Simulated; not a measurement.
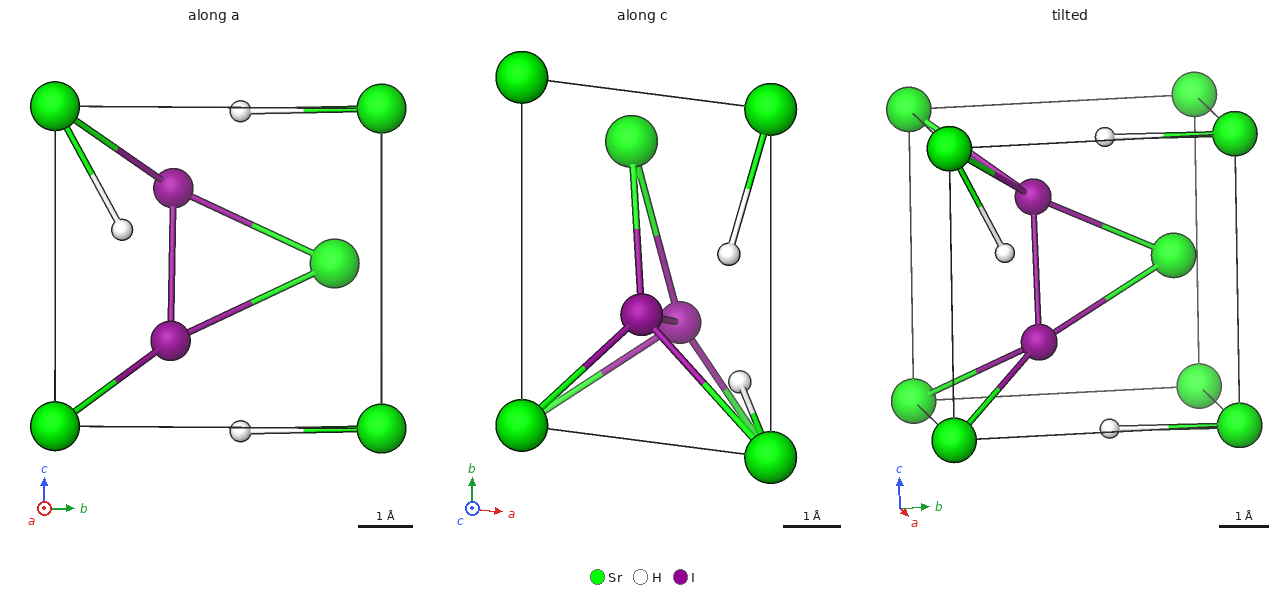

We look at a ball-and-stick model of the crystal along the a axis, along the c axis and slightly off an axis. The simulation cell is drawn as a box. Cell: a = 4.481 Å, b = 6.192 Å, c = 6.043 Å, α = 89.76°, β = 95.05°, γ = 97.33°.

Summary of the structure:

- The solid is SrHI.
- There is no symmetry operation other than the lattice translations (P1).
- The atoms show no order inside the cell.
- In the cell are 2 Sr, 2 H, 2 I, which makes 2 formula units.
- Numbers of contacts at bonding distance: Sr 5 to 6 (mean 5.5), H 1 to 2 (mean 1.5) and I 6.

This is a made-up disordered cell, not relaxed. It went into a calculation with the program.

At this level of theory the cell isn't at rest (force components up to 1.7 eV/Å), so its distances can differ from those at equilibrium, the more so the softer the solid.

The run behind this (6 atoms in its input) took 41 s of wall time on 2 threads (processor not recorded). The program was a development build.
